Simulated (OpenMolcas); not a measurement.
Multiconfigurational calculation for Ag²⁺ complex

Ag²⁺ with 6 ligands (Cl; octahedron, 2.561 Å), embedded in NaCl by model potentials and point charges, whose field is part of the energies. Computed at this level: state-averaged SS-CASPT2, IPEA shift 0.25, imaginary shift 0.1 hartree, closed shells 4s 4p of the metal and the valence shells of the ligands correlated, active space 9 electrons in the shell 4d, basis ANO-RCC-VDZP on the metal and ANO-RCC-VDZP on the ligands, DKH2 scalar Hamiltonian, spin-orbit coupling by RASSI with atomic mean-field integrals (OpenMolcas).

### Summary

| quantity | value |
| --- | --- |
| outcome | converged |
| energy of the lowest spin-free term | −8081.03262 hartree |
| energy of the lowest spin-orbit level | −8081.03371 hartree |
| CASPT2 correlation energy | −1.3288 hartree |
| largest spread among components of a term | 3.5 cm⁻¹ |
| lowest reference weight | 0.680 |
| hardware | 1 thread of Arm Neoverse V1, 24 GiB of memory available, shared host |
| wall time | 22 s |
| peak memory | 0.38 GiB |

### Notes

Caveats: orbital doublet at a regular site, Jahn-Teller distortion not allowed for; the geometry is set by hand, with no relaxation.

### Input file
```
&GATEWAY
Basis set
Ag.ANO-RCC-VDZP.
Ag1 0.0 0.0 0.0 Angstrom
End of basis
Basis set
Cl.ANO-RCC-VDZP.
L1 2.561000 0.000000 0.000000 Angstrom
L2 0.000000 2.561000 0.000000 Angstrom
L3 0.000000 0.000000 2.561000 Angstrom
End of basis
Basis set
Na.EMB-AIMP.Barandiaran.6s3p.1s1p.ECP.NaCl.
PseudoCharge
* 3 symmetry-unique lattice sites within 7.6 angstrom
End of basis
Basis set
Na.EMB-AIMP.Barandiaran.0s.0s.ECP.NaCl.
PseudoCharge
* 18 symmetry-unique lattice sites within 7.6 angstrom
End of basis
Basis set
Cl.EMB-AIMP.Barandiaran.0s.0s.ECP.NaCl.
PseudoCharge
* 16 symmetry-unique lattice sites within 7.6 angstrom
End of basis
Symmetry
XYZ
AngMom=0.0 0.0 0.0
AMFI
RICD
XField
1058 Angstrom 0
* Evjen-weighted lattice charges
&SEWARD
&RASSCF
FileOrb=start.orb
Symmetry=1
Spin=2
nActEl=9 0 0
Inactive=36 36
Ras2=5 0
CIRoot=5 5 1
SDav=5
CIMx=300
Iter=150 100
PrWF=0.3
OrbListing=Nothing
MaxOrb=0
LevShft=1.0
>>> COPY $Project.JobIph JOB001
&RASSI
NrOfJobIphs=1 5
1 2 3 4 5
IphNames
JOB001
EJob
SpinOrbit
DIPRint=1.0
SOCoupling=1000.0
Subsets=2
Property=9
'ANGMOM' 1 'ANGMOM' 2 'ANGMOM' 3 'MLTPL  1' 1 'MLTPL  1' 2 'MLTPL  1' 3
'AMFI' 1 'AMFI' 2 'AMFI' 3
SOProperty=3
'ANGMOM' 1 'ANGMOM' 2 'ANGMOM' 3
>>> COPY JOB001 $Project.JobIph
&CASPT2
Multistate=5 1 2 3 4 5
NoMult
Frozen=23 21
IPEA=0.25
Imaginary=0.1
MaxIter=60
WThr=0.0 0.3 0.05
PrWF=0.5
NoMix
```

The file start.orb holds starting orbitals from an earlier step. A driver script formed the levels outside the program, from RASSI's spin-orbit matrix and the CASPT2 energies (for multi-state variants, the effective Hamiltonian), averaged over the components of each term or state. The log and the time are those of the CASPT2 step.

Launched with:
```bash
OMP_NUM_THREADS=1 MOLCAS_MEM=2457 MOLCAS_PROJECT=a pymolcas a.inp > a.log  # once for each step of the input, in one work folder
```

### Log (extracts)
```
--- CASPT2 ---
Orbital specifications:
      -----------------------

      Symmetry species                           1   2
                                                ag  au
      Frozen orbitals                           23  21
      Inactive orbitals                         13  15
      Active orbitals                            5   0
      Secondary orbitals                        46  52
      Deleted orbitals                           0   0
      Number of basis functions                 87  88
Type of calculation                        SS-CASPT2
      Fock operator                              state-specific
      IPEA shift                                 0.25
      Real shift                                 0.00
      Imaginary shift                            0.10
      The input orbitals will be transformed to quasi-canonical
Reference energy:       -8079.7038006626
      E2 (Non-variational):      -1.3269043408
      Shift correction:          -0.0019179586
      E2 (Variational):          -1.3288222993
      Total energy:           -8081.0326229619
      Residual norm:              0.0000001747
      Reference weight:           0.67974
      Contributions to the CASPT2 correlation energy
      Active & Virtual Only:         -0.1681389108
      One Inactive Excited:          -0.2402293525
      Two Inactive Excited:          -0.9185360775
Reference energy:       -8079.7038006625
      E2 (Non-variational):      -1.3268893102
      Shift correction:          -0.0019171168
      E2 (Variational):          -1.3288064270
      Total energy:           -8081.0326070895
      Residual norm:              0.0000001648
      Reference weight:           0.67976
      Contributions to the CASPT2 correlation energy
      Active & Virtual Only:         -0.1681238278
      One Inactive Excited:          -0.2402300159
      Two Inactive Excited:          -0.9185354665
::    CASPT2 Root  1     Total energy:  -8081.03262296
::    CASPT2 Root  2     Total energy:  -8081.03260709
::    CASPT2 Root  3     Total energy:  -8080.96374006
::    CASPT2 Root  4     Total energy:  -8080.96374006
::    CASPT2 Root  5     Total energy:  -8080.96374004
```

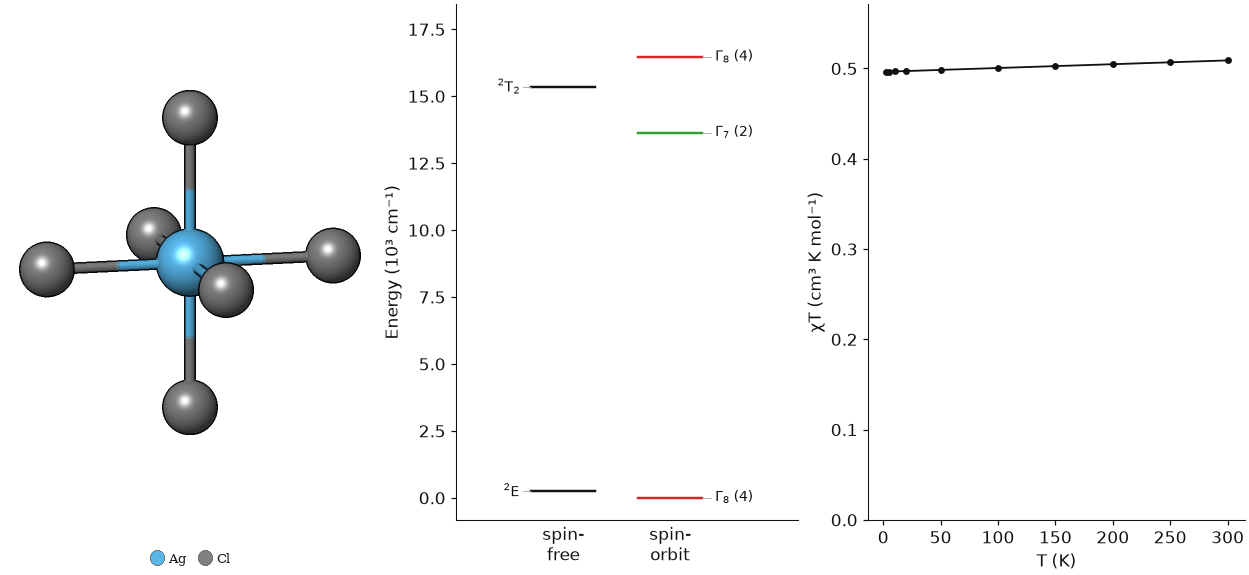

Ag²⁺ (4d⁹) as a dopant in NaCl, a cluster with its 6 nearest Cl⁻ at 2.561 Å (octahedron) embedded in model potentials and point charges; the geometry was set, not optimised, and its levels and susceptibility. Labels give the representation in O, Td, D4 or D3 as the site allows (double group for half-integer spin) where it could be assigned and, in brackets, the degeneracy; spin-free states, where drawn, share the zero of the spin-orbit levels. Powder susceptibility by Van Vleck's formula. The ground level is Γ₈, 4-fold degenerate, 100 % from states of spin multiplicity 2. The next level lies at 13,600 cm⁻¹ (Γ₇). The lowest spin-free state is ²E; of the same spin there follows at 15,100 cm⁻¹ (²T₂) above it. A ligand-field fit to the spin-free states gives |10Dq| = 15,100 cm⁻¹. χT is 0.496 cm³ K mol⁻¹ at 2 K and 0.509 at 300 K, an effective moment of 2.02 μB.
